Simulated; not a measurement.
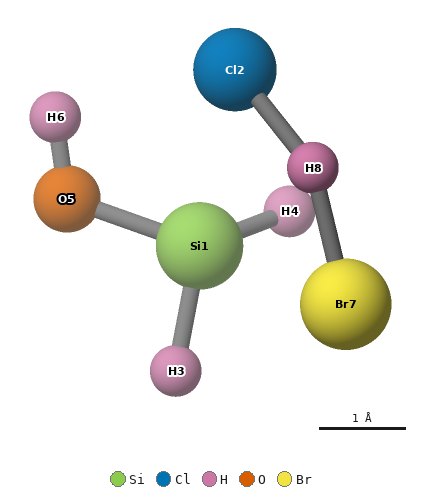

**Figure 1.** The input geometry (ball-and-stick view, seen at a tilt; atoms are numbered from 1 in the order of the input). Bond lengths as drawn: Br–H 1.64 Å, Cl–H 1.60 Å, H–O 0.96 Å, H–Si 1.48 Å and O–Si 1.65 Å.

**Molecular dynamics of SiH₄BrClO (part 1 of 3)**

SiH₄BrClO, computed with RKS PBE0-D4/def2-SVP.

It belongs to a series of runs on one base structure; here: dynamics from the highest image of the converged band. Figures and captions count atoms from 1; the log counts them from 0 in places.

## Log
```
Engine: dft, x86_64-unknown-linux-gnu
Functional definition: PBE0
  parameter a = 0.25
  parameter kappa = 0.804
  parameter beta = 0.06672455060314922
  exchange = (1 - a)*pbe_x(kappa = kappa, mu = beta*pi^2/3) + a*exact_x
  correlation = pbe_c(beta = beta)
1034 factors; integrals over basis functions are off by at most 5.7e-4 eV
mean field evaluation 1: about -92521.9159 eV, gradient 4.6e1 eV
mean field evaluation 2: about -92511.3107 eV, gradient 8.6e1 eV
mean field evaluation 4: about -92525.5825 eV, gradient 2.1e0 eV
mean field evaluation 8: about -92525.5997 eV, gradient 1.8e-1 eV
mean field evaluation 16: about -92525.5998 eV, gradient 2.3e-5 eV
mean field -92525.59980079 eV, -3400.2530765749 hartree, gradient 2.3e-5 eV, S^2 0.000000; 0 other end points of the search recorded, 0 dependent functions left out
the calculation of the forces begins
reference -92525.59982377 eV, -3400.2530774193 hartree; 39, 39 occupied and 63, 63 virtual orbitals, 1034 factors
md step     0: t =     0.00 fs  T =   100.0 K  F+E_penalty+E_count = -92525.77798891 eV  E_kin = 0.077556 eV  conserved = -92525.70043291 eV  (27 SCF iters)
these checks for a lower state are left out or cut short: starts, cluster_reference, orbital_swaps, neighbouring_geometries, increment
1034 factors; integrals over basis functions are off by at most 5.8e-4 eV
mean field -92525.59864883 eV, -3400.2530342411 hartree, gradient 1.8e-5 eV, S^2 0.000000; 0 other end points of the search recorded, 0 dependent functions left out
the calculation of the forces begins
reference -92525.59867180 eV, -3400.2530350853 hartree; 39, 39 occupied and 63, 63 virtual orbitals, 1034 factors
md step     1: t =     0.50 fs  T =    98.5 K  F+E_penalty+E_count = -92525.77684824 eV  E_kin = 0.076424 eV  conserved = -92525.70042424 eV  (24 SCF iters)
[... from here on the SCF iterations and repeated set-up lines of each step are left out, up to the last step ...]
md step     2: t =     1.00 fs  T =    94.3 K  F+E_penalty+E_count = -92525.77354050 eV  E_kin = 0.073146 eV  conserved = -92525.70039423 eV  (24 SCF iters)
md step     3: t =     1.50 fs  T =    87.9 K  F+E_penalty+E_count = -92525.76854846 eV  E_kin = 0.068200 eV  conserved = -92525.70034821 eV  (24 SCF iters)
md step     4: t =     2.00 fs  T =    80.3 K  F+E_penalty+E_count = -92525.76260768 eV  E_kin = 0.062313 eV  conserved = -92525.70029443 eV  (24 SCF iters)
md step     5: t =     2.50 fs  T =    72.6 K  F+E_penalty+E_count = -92525.75657223 eV  E_kin = 0.056329 eV  conserved = -92525.70024335 eV  (24 SCF iters)
md step     6: t =     3.00 fs  T =    65.8 K  F+E_penalty+E_count = -92525.75125153 eV  E_kin = 0.051047 eV  conserved = -92525.70020480 eV  (24 SCF iters)
md step     7: t =     3.50 fs  T =    60.7 K  F+E_penalty+E_count = -92525.74725594 eV  E_kin = 0.047070 eV  conserved = -92525.70018616 eV  (24 SCF iters)
md step     8: t =     4.00 fs  T =    57.6 K  F+E_penalty+E_count = -92525.74488421 eV  E_kin = 0.044695 eV  conserved = -92525.70018962 eV  (25 SCF iters)
md step     9: t =     4.50 fs  T =    56.6 K  F+E_penalty+E_count = -92525.74408227 eV  E_kin = 0.043869 eV  conserved = -92525.70021340 eV  (24 SCF iters)
md step    10: t =     5.00 fs  T =    57.0 K  F+E_penalty+E_count = -92525.74447554 eV  E_kin = 0.044224 eV  conserved = -92525.70025106 eV  (24 SCF iters)
md step    11: t =     5.50 fs  T =    58.2 K  F+E_penalty+E_count = -92525.74546821 eV  E_kin = 0.045174 eV  conserved = -92525.70029383 eV  (24 SCF iters)
md step    12: t =     6.00 fs  T =    59.4 K  F+E_penalty+E_count = -92525.74638031 eV  E_kin = 0.046048 eV  conserved = -92525.70033257 eV  (24 SCF iters)
md step    13: t =     6.50 fs  T =    59.6 K  F+E_penalty+E_count = -92525.74659157 eV  E_kin = 0.046232 eV  conserved = -92525.70035974 eV  (24 SCF iters)
md step    14: t =     7.00 fs  T =    58.4 K  F+E_penalty+E_count = -92525.74566325 eV  E_kin = 0.045293 eV  conserved = -92525.70037013 eV  (24 SCF iters)
md step    15: t =     7.50 fs  T =    55.5 K  F+E_penalty+E_count = -92525.74342012 eV  E_kin = 0.043058 eV  conserved = -92525.70036192 eV  (24 SCF iters)
md step    16: t =     8.00 fs  T =    51.1 K  F+E_penalty+E_count = -92525.73998184 eV  E_kin = 0.039645 eV  conserved = -92525.70033650 eV  (24 SCF iters)
md step    17: t =     8.50 fs  T =    45.7 K  F+E_penalty+E_count = -92525.73574313 eV  E_kin = 0.035445 eV  conserved = -92525.70029795 eV  (24 SCF iters)
md step    18: t =     9.00 fs  T =    40.0 K  F+E_penalty+E_count = -92525.73130871 eV  E_kin = 0.031055 eV  conserved = -92525.70025363 eV  (24 SCF iters)
md step    19: t =     9.50 fs  T =    35.0 K  F+E_penalty+E_count = -92525.72738661 eV  E_kin = 0.027177 eV  conserved = -92525.70020983 eV  (24 SCF iters)
md step    20: t =    10.00 fs  T =    31.6 K  F+E_penalty+E_count = -92525.72466810 eV  E_kin = 0.024493 eV  conserved = -92525.70017534 eV  (24 SCF iters)
md step    21: t =    10.50 fs  T =    30.4 K  F+E_penalty+E_count = -92525.72369831 eV  E_kin = 0.023542 eV  conserved = -92525.70015657 eV  (24 SCF iters)
md step    22: t =    11.00 fs  T =    31.7 K  F+E_penalty+E_count = -92525.72477405 eV  E_kin = 0.024617 eV  conserved = -92525.70015732 eV  (28 SCF iters)
md step    23: t =    11.50 fs  T =    35.7 K  F+E_penalty+E_count = -92525.72788367 eV  E_kin = 0.027706 eV  conserved = -92525.70017788 eV  (24 SCF iters)
md step    24: t =    12.00 fs  T =    41.9 K  F+E_penalty+E_count = -92525.73270259 eV  E_kin = 0.032488 eV  conserved = -92525.70021501 eV  (24 SCF iters)
md step    25: t =    12.50 fs  T =    49.5 K  F+E_penalty+E_count = -92525.73864465 eV  E_kin = 0.038382 eV  conserved = -92525.70026264 eV  (24 SCF iters)
md step    26: t =    13.00 fs  T =    57.6 K  F+E_penalty+E_count = -92525.74495738 eV  E_kin = 0.044645 eV  conserved = -92525.70031236 eV  (24 SCF iters)
md step    27: t =    13.50 fs  T =    65.1 K  F+E_penalty+E_count = -92525.75084719 eV  E_kin = 0.050489 eV  conserved = -92525.70035787 eV  (25 SCF iters)
md step    28: t =    14.00 fs  T =    71.2 K  F+E_penalty+E_count = -92525.75560100 eV  E_kin = 0.055210 eV  conserved = -92525.70039099 eV  (25 SCF iters)
md step    29: t =    14.50 fs  T =    75.2 K  F+E_penalty+E_count = -92525.75870275 eV  E_kin = 0.058296 eV  conserved = -92525.70040670 eV  (25 SCF iters)
md step    30: t =    15.00 fs  T =    76.7 K  F+E_penalty+E_count = -92525.75991392 eV  E_kin = 0.059511 eV  conserved = -92525.70040243 eV  (25 SCF iters)
md step    31: t =    15.50 fs  T =    76.0 K  F+E_penalty+E_count = -92525.75931333 eV  E_kin = 0.058934 eV  conserved = -92525.70037906 eV  (25 SCF iters)
md step    32: t =    16.00 fs  T =    73.4 K  F+E_penalty+E_count = -92525.75728385 eV  E_kin = 0.056944 eV  conserved = -92525.70034035 eV  (25 SCF iters)
md step    33: t =    16.50 fs  T =    69.8 K  F+E_penalty+E_count = -92525.75444616 eV  E_kin = 0.054152 eV  conserved = -92525.70029393 eV  (25 SCF iters)
md step    34: t =    17.00 fs  T =    66.1 K  F+E_penalty+E_count = -92525.75154098 eV  E_kin = 0.051292 eV  conserved = -92525.70024926 eV  (25 SCF iters)
md step    35: t =    17.50 fs  T =    63.3 K  F+E_penalty+E_count = -92525.74928103 eV  E_kin = 0.049065 eV  conserved = -92525.70021563 eV  (25 SCF iters)
md step    36: t =    18.00 fs  T =    61.9 K  F+E_penalty+E_count = -92525.74820247 eV  E_kin = 0.048002 eV  conserved = -92525.70020053 eV  (25 SCF iters)
md step    37: t =    18.50 fs  T =    62.3 K  F+E_penalty+E_count = -92525.74854965 eV  E_kin = 0.048343 eV  conserved = -92525.70020710 eV  (25 SCF iters)
md step    38: t =    19.00 fs  T =    64.5 K  F+E_penalty+E_count = -92525.75022598 eV  E_kin = 0.049993 eV  conserved = -92525.70023343 eV  (24 SCF iters)
md step    39: t =    19.50 fs  T =    67.8 K  F+E_penalty+E_count = -92525.75282401 eV  E_kin = 0.052551 eV  conserved = -92525.70027266 eV  (24 SCF iters)
md step    40: t =    20.00 fs  T =    71.4 K  F+E_penalty+E_count = -92525.75572900 eV  E_kin = 0.055413 eV  conserved = -92525.70031553 eV  (24 SCF iters)
md step    41: t =    20.50 fs  T =    74.7 K  F+E_penalty+E_count = -92525.75826554 eV  E_kin = 0.057913 eV  conserved = -92525.70035221 eV  (24 SCF iters)
md step    42: t =    21.00 fs  T =    76.7 K  F+E_penalty+E_count = -92525.75985177 eV  E_kin = 0.059477 eV  conserved = -92525.70037496 eV  (24 SCF iters)
md step    43: t =    21.50 fs  T =    77.0 K  F+E_penalty+E_count = -92525.76012370 eV  E_kin = 0.059744 eV  conserved = -92525.70037953 eV  (24 SCF iters)
md step    44: t =    22.00 fs  T =    75.6 K  F+E_penalty+E_count = -92525.75900581 eV  E_kin = 0.058641 eV  conserved = -92525.70036477 eV  (24 SCF iters)
md step    45: t =    22.50 fs  T =    72.7 K  F+E_penalty+E_count = -92525.75672340 eV  E_kin = 0.056389 eV  conserved = -92525.70033420 eV  (27 SCF iters)
md step    46: t =    23.00 fs  T =    68.9 K  F+E_penalty+E_count = -92525.75375589 eV  E_kin = 0.053463 eV  conserved = -92525.70029300 eV  (24 SCF iters)
md step    47: t =    23.50 fs  T =    65.1 K  F+E_penalty+E_count = -92525.75075325 eV  E_kin = 0.050505 eV  conserved = -92525.70024855 eV  (24 SCF iters)
md step    48: t =    24.00 fs  T =    62.2 K  F+E_penalty+E_count = -92525.74842568 eV  E_kin = 0.048219 eV  conserved = -92525.70020689 eV  (25 SCF iters)
md step    49: t =    24.50 fs  T =    60.9 K  F+E_penalty+E_count = -92525.74743317 eV  E_kin = 0.047259 eV  conserved = -92525.70017459 eV  (24 SCF iters)
md step    50: t =    25.00 fs  T =    62.1 K  F+E_penalty+E_count = -92525.74828204 eV  E_kin = 0.048125 eV  conserved = -92525.70015738 eV  (23 SCF iters)
md step    51: t =    25.50 fs  T =    65.9 K  F+E_penalty+E_count = -92525.75124367 eV  E_kin = 0.051086 eV  conserved = -92525.70015785 eV  (25 SCF iters)
md step    52: t =    26.00 fs  T =    72.4 K  F+E_penalty+E_count = -92525.75630963 eV  E_kin = 0.056133 eV  conserved = -92525.70017637 eV  (25 SCF iters)
md step    53: t =    26.50 fs  T =    81.2 K  F+E_penalty+E_count = -92525.76318531 eV  E_kin = 0.062975 eV  conserved = -92525.70021067 eV  (25 SCF iters)
md step    54: t =    27.00 fs  T =    91.6 K  F+E_penalty+E_count = -92525.77132630 eV  E_kin = 0.071070 eV  conserved = -92525.70025600 eV  (24 SCF iters)
md step    55: t =    27.50 fs  T =   102.8 K  F+E_penalty+E_count = -92525.78001444 eV  E_kin = 0.079709 eV  conserved = -92525.70030505 eV  (24 SCF iters)
md step    56: t =    28.00 fs  T =   113.6 K  F+E_penalty+E_count = -92525.78846827 eV  E_kin = 0.088118 eV  conserved = -92525.70035070 eV  (24 SCF iters)
md step    57: t =    28.50 fs  T =   123.2 K  F+E_penalty+E_count = -92525.79596744 eV  E_kin = 0.095583 eV  conserved = -92525.70038493 eV  (24 SCF iters)
md step    58: t =    29.00 fs  T =   131.0 K  F+E_penalty+E_count = -92525.80197863 eV  E_kin = 0.101578 eV  conserved = -92525.70040110 eV  (24 SCF iters)
md step    59: t =    29.50 fs  T =   136.5 K  F+E_penalty+E_count = -92525.80625715 eV  E_kin = 0.105862 eV  conserved = -92525.70039544 eV  (24 SCF iters)
md step    60: t =    30.00 fs  T =   139.9 K  F+E_penalty+E_count = -92525.80890293 eV  E_kin = 0.108535 eV  conserved = -92525.70036841 eV  (23 SCF iters)
md step    61: t =    30.50 fs  T =   141.9 K  F+E_penalty+E_count = -92525.81035397 eV  E_kin = 0.110029 eV  conserved = -92525.70032453 eV  (23 SCF iters)
md step    62: t =    31.00 fs  T =   143.2 K  F+E_penalty+E_count = -92525.81131309 eV  E_kin = 0.111041 eV  conserved = -92525.70027196 eV  (24 SCF iters)
md step    63: t =    31.50 fs  T =   144.9 K  F+E_penalty+E_count = -92525.81261688 eV  E_kin = 0.112396 eV  conserved = -92525.70022113 eV  (23 SCF iters)
md step    64: t =    32.00 fs  T =   148.1 K  F+E_penalty+E_count = -92525.81507116 eV  E_kin = 0.114889 eV  conserved = -92525.70018236 eV  (24 SCF iters)
md step    65: t =    32.50 fs  T =   153.6 K  F+E_penalty+E_count = -92525.81928904 eV  E_kin = 0.119126 eV  conserved = -92525.70016349 eV  (23 SCF iters)
md step    66: t =    33.00 fs  T =   161.7 K  F+E_penalty+E_count = -92525.82556918 eV  E_kin = 0.125401 eV  conserved = -92525.70016770 eV  (24 SCF iters)
md step    67: t =    33.50 fs  T =   172.3 K  F+E_penalty+E_count = -92525.83384424 eV  E_kin = 0.133651 eV  conserved = -92525.70019335 eV  (25 SCF iters)
md step    68: t =    34.00 fs  T =   185.0 K  F+E_penalty+E_count = -92525.84370777 eV  E_kin = 0.143473 eV  conserved = -92525.70023439 eV  (27 SCF iters)
md step    69: t =    34.50 fs  T =   198.9 K  F+E_penalty+E_count = -92525.85450859 eV  E_kin = 0.154226 eV  conserved = -92525.70028240 eV  (25 SCF iters)
md step    70: t =    35.00 fs  T =   212.9 K  F+E_penalty+E_count = -92525.86548399 eV  E_kin = 0.165155 eV  conserved = -92525.70032897 eV  (25 SCF iters)
md step    71: t =    35.50 fs  T =   226.3 K  F+E_penalty+E_count = -92525.87589645 eV  E_kin = 0.175530 eV  conserved = -92525.70036652 eV  (25 SCF iters)
md step    72: t =    36.00 fs  T =   238.2 K  F+E_penalty+E_count = -92525.88514986 eV  E_kin = 0.184759 eV  conserved = -92525.70039046 eV  (26 SCF iters)
md step    73: t =    36.50 fs  T =   248.2 K  F+E_penalty+E_count = -92525.89286550 eV  E_kin = 0.192466 eV  conserved = -92525.70039919 eV  (27 SCF iters)
md step    74: t =    37.00 fs  T =   256.0 K  F+E_penalty+E_count = -92525.89891504 eV  E_kin = 0.198522 eV  conserved = -92525.70039308 eV  (27 SCF iters)
md step    75: t =    37.50 fs  T =   261.8 K  F+E_penalty+E_count = -92525.90341628 eV  E_kin = 0.203042 eV  conserved = -92525.70037450 eV  (27 SCF iters)
md step    76: t =    38.00 fs  T =   266.1 K  F+E_penalty+E_count = -92525.90669748 eV  E_kin = 0.206350 eV  conserved = -92525.70034769 eV  (27 SCF iters)
md step    77: t =    38.50 fs  T =   269.4 K  F+E_penalty+E_count = -92525.90923676 eV  E_kin = 0.208921 eV  conserved = -92525.70031566 eV  (27 SCF iters)
md step    78: t =    39.00 fs  T =   272.5 K  F+E_penalty+E_count = -92525.91159594 eV  E_kin = 0.211313 eV  conserved = -92525.70028323 eV  (27 SCF iters)
md step    79: t =    39.50 fs  T =   276.1 K  F+E_penalty+E_count = -92525.91434758 eV  E_kin = 0.214094 eV  conserved = -92525.70025398 eV  (27 SCF iters)
md step    80: t =    40.00 fs  T =   280.8 K  F+E_penalty+E_count = -92525.91801373 eV  E_kin = 0.217783 eV  conserved = -92525.70023054 eV  (27 SCF iters)
md step    81: t =    40.50 fs  T =   287.3 K  F+E_penalty+E_count = -92525.92301753 eV  E_kin = 0.222802 eV  conserved = -92525.70021520 eV  (27 SCF iters)
md step    82: t =    41.00 fs  T =   295.8 K  F+E_penalty+E_count = -92525.92964401 eV  E_kin = 0.229434 eV  conserved = -92525.70020963 eV  (27 SCF iters)
md step    83: t =    41.50 fs  T =   306.6 K  F+E_penalty+E_count = -92525.93800696 eV  E_kin = 0.237792 eV  conserved = -92525.70021531 eV  (24 SCF iters, 3 dispersion substeps)
md step    84: t =    42.00 fs  T =   319.5 K  F+E_penalty+E_count = -92525.94802127 eV  E_kin = 0.247786 eV  conserved = -92525.70023487 eV  (25 SCF iters, 3 dispersion substeps)
md step    85: t =    42.50 fs  T =   334.1 K  F+E_penalty+E_count = -92525.95938336 eV  E_kin = 0.259116 eV  conserved = -92525.70026709 eV  (25 SCF iters, 3 dispersion substeps)
md step    86: t =    43.00 fs  T =   349.8 K  F+E_penalty+E_count = -92525.97159058 eV  E_kin = 0.271283 eV  conserved = -92525.70030773 eV  (24 SCF iters, 3 dispersion substeps)
md step    87: t =    43.50 fs  T =   365.8 K  F+E_penalty+E_count = -92525.98401029 eV  E_kin = 0.283662 eV  conserved = -92525.70034873 eV  (25 SCF iters, 3 dispersion substeps)
md step    88: t =    44.00 fs  T =   381.2 K  F+E_penalty+E_count = -92525.99600412 eV  E_kin = 0.295624 eV  conserved = -92525.70038062 eV  (24 SCF iters, 3 dispersion substeps)
md step    89: t =    44.50 fs  T =   395.4 K  F+E_penalty+E_count = -92526.00707911 eV  E_kin = 0.306685 eV  conserved = -92525.70039434 eV  (27 SCF iters, 3 dispersion substeps)
md step    90: t =    45.00 fs  T =   408.3 K  F+E_penalty+E_count = -92526.01702381 eV  E_kin = 0.316638 eV  conserved = -92525.70038547 eV  (27 SCF iters, 3 dispersion substeps)
md step    91: t =    45.50 fs  T =   419.9 K  F+E_penalty+E_count = -92526.02597663 eV  E_kin = 0.325621 eV  conserved = -92525.70035544 eV  (27 SCF iters, 3 dispersion substeps)
md step    92: t =    46.00 fs  T =   430.8 K  F+E_penalty+E_count = -92526.03440055 eV  E_kin = 0.334088 eV  conserved = -92525.70031218 eV  (27 SCF iters, 3 dispersion substeps)
md step    93: t =    46.50 fs  T =   441.9 K  F+E_penalty+E_count = -92526.04296503 eV  E_kin = 0.342698 eV  conserved = -92525.70026676 eV  (24 SCF iters, 3 dispersion substeps)
md step    94: t =    47.00 fs  T =   454.1 K  F+E_penalty+E_count = -92526.05237455 eV  E_kin = 0.352144 eV  conserved = -92525.70023041 eV  (25 SCF iters, 3 dispersion substeps)
md step    95: t =    47.50 fs  T =   468.0 K  F+E_penalty+E_count = -92526.06319496 eV  E_kin = 0.362984 eV  conserved = -92525.70021109 eV  (25 SCF iters, 3 dispersion substeps)
md step    96: t =    48.00 fs  T =   484.2 K  F+E_penalty+E_count = -92526.07572894 eV  E_kin = 0.375517 eV  conserved = -92525.70021163 eV  (25 SCF iters, 3 dispersion substeps)
md step    97: t =    48.50 fs  T =   502.5 K  F+E_penalty+E_count = -92526.08996998 eV  E_kin = 0.389740 eV  conserved = -92525.70022961 eV  (24 SCF iters, 3 dispersion substeps)
md step    98: t =    49.00 fs  T =   522.7 K  F+E_penalty+E_count = -92526.10563617 eV  E_kin = 0.405377 eV  conserved = -92525.70025912 eV  (24 SCF iters, 3 dispersion substeps)
md step    99: t =    49.50 fs  T =   544.1 K  F+E_penalty+E_count = -92526.12226019 eV  E_kin = 0.421967 eV  conserved = -92525.70029298 eV  (25 SCF iters, 3 dispersion substeps)
md step   100: t =    50.00 fs  T =   566.0 K  F+E_penalty+E_count = -92526.13930082 eV  E_kin = 0.438976 eV  conserved = -92525.70032521 eV  (25 SCF iters, 3 dispersion substeps)
md step   101: t =    50.50 fs  T =   587.8 K  F+E_penalty+E_count = -92526.15624122 eV  E_kin = 0.455889 eV  conserved = -92525.70035174 eV  (25 SCF iters, 3 dispersion substeps)
md step   102: t =    51.00 fs  T =   609.0 K  F+E_penalty+E_count = -92526.17265482 eV  E_kin = 0.472284 eV  conserved = -92525.70037132 eV  (24 SCF iters, 3 dispersion substeps)
md step   103: t =    51.50 fs  T =   629.0 K  F+E_penalty+E_count = -92526.18823219 eV  E_kin = 0.487848 eV  conserved = -92525.70038455 eV  (27 SCF iters, 3 dispersion substeps)
md step   104: t =    52.00 fs  T =   647.8 K  F+E_penalty+E_count = -92526.20277992 eV  E_kin = 0.502388 eV  conserved = -92525.70039163 eV  (27 SCF iters, 3 dispersion substeps)
md step   105: t =    52.50 fs  T =   665.1 K  F+E_penalty+E_count = -92526.21621636 eV  E_kin = 0.515823 eV  conserved = -92525.70039335 eV  (27 SCF iters, 3 dispersion substeps)
md step   106: t =    53.00 fs  T =   681.0 K  F+E_penalty+E_count = -92526.22857669 eV  E_kin = 0.528191 eV  conserved = -92525.70038583 eV  (27 SCF iters, 3 dispersion substeps)
md step   107: t =    53.50 fs  T =   695.9 K  F+E_penalty+E_count = -92526.24005412 eV  E_kin = 0.539688 eV  conserved = -92525.70036562 eV  (27 SCF iters, 3 dispersion substeps)
md step   108: t =    54.00 fs  T =   710.1 K  F+E_penalty+E_count = -92526.25105040 eV  E_kin = 0.550721 eV  conserved = -92525.70032953 eV  (26 SCF iters, 3 dispersion substeps)
md step   109: t =    54.50 fs  T =   724.5 K  F+E_penalty+E_count = -92526.26220800 eV  E_kin = 0.561928 eV  conserved = -92525.70028006 eV  (27 SCF iters, 3 dispersion substeps)
md step   110: t =    55.00 fs  T =   740.3 K  F+E_penalty+E_count = -92526.27436102 eV  E_kin = 0.574134 eV  conserved = -92525.70022742 eV  (27 SCF iters, 3 dispersion substeps)
md step   111: t =    55.50 fs  T =   758.4 K  F+E_penalty+E_count = -92526.28836736 eV  E_kin = 0.588178 eV  conserved = -92525.70018910 eV  (24 SCF iters, 3 dispersion substeps)
md step   112: t =    56.00 fs  T =   779.6 K  F+E_penalty+E_count = -92526.30483550 eV  E_kin = 0.604651 eV  conserved = -92525.70018416 eV  (25 SCF iters, 3 dispersion substeps)
md step   113: t =    56.50 fs  T =   804.1 K  F+E_penalty+E_count = -92526.32383637 eV  E_kin = 0.623613 eV  conserved = -92525.70022311 eV  (23 SCF iters, 3 dispersion substeps)
md step   114: t =    57.00 fs  T =   830.9 K  F+E_penalty+E_count = -92526.34474412 eV  E_kin = 0.644441 eV  conserved = -92525.70030269 eV  (24 SCF iters, 3 dispersion substeps)
```

The PBE0-D4/def2-SVP dynamics run behind this (8 atoms in its input) took 7.1 min of wall time on 2 threads of AMD EPYC 7B13 (Zen 3), with a peak memory of 0.26 GiB. Command: `dft run input.yaml --threads 2 --pin off --max-ram 3072MiB --backend cpu --events-out ev --progress --plain --runs-dir out`. The host was shared, and the program was a development build.
